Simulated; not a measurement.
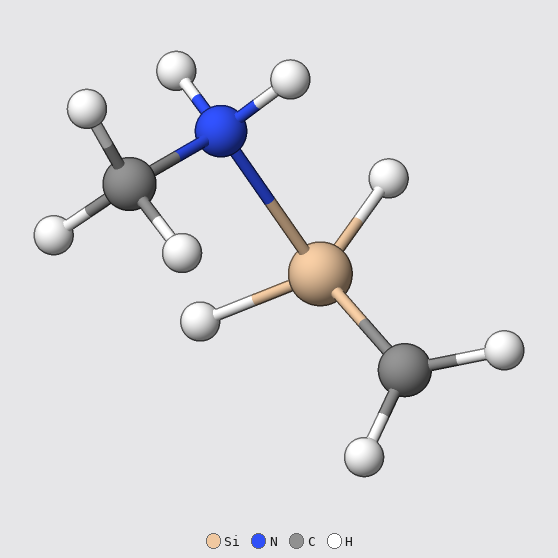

Sticks follow a distance rule. Harmonic vibrations computed with RKS PBE0-D4/def2-TZVP at a stationary point of the same level.

Minimum or transition state?

A minimum: no imaginary frequency, and the lowest mode lies at 84 cm⁻¹.

How many vibrational modes are there, and where do they lie?

33 modes: 84, 149, 208, 271, 335, 386, 464, 514, 625, 762, 833, 867, 899, 977, 1013, 1042, 1064, 1233, 1339, 1365, 1438, 1495, 1501, 1624, 2175, 2181, 3061, 3144, 3157, 3161, 3248, 3467, 3552 cm⁻¹.

A run of the PBE0-D4/def2-TZVP vibrational analysis behind this (13 atoms in its input) took 2.2 min on 4 threads of Arm Neoverse V2. The host was shared, and the program was a development build.
